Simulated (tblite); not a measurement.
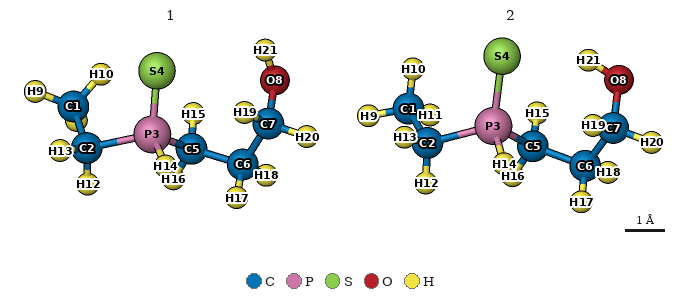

Two geometries of C5H13OPS, drawn at one scale. One is the start of a relaxation, the other its converged end. The picture is a ball-and-stick view, seen at a tilt.

The calculation used GFN2-xTB geometry optimisation, gas phase (tblite 0.8.0). 

Which geometry has the lower energy?

Structure 2 is the relaxed one. After 122 geometry steps the energy has fallen by 2.039 eV. The atom that moves furthest after the best rigid fit is H9 (0.86 Å). Largest moves by element: H 0.86 Å, S 0.45 Å, O 0.27 Å, P 0.22 Å, C 0.18 Å. Near-neighbour distances that change, for instance: P3–S4 1.721 → 1.937 Å, P3–C5 1.802 → 1.845 Å, C5–C6 1.488 → 1.528 Å, C6–C7 1.499 → 1.536 Å. Bond angles that change, for instance: C2–P3–H14 109.2° → 100.4°, C5–P3–H14 110.0° → 102.2°, P3–C2–H13 113.0° → 106.5°. Groups turn about C7–O8 by about 50°, C1–C2 by about 45°.
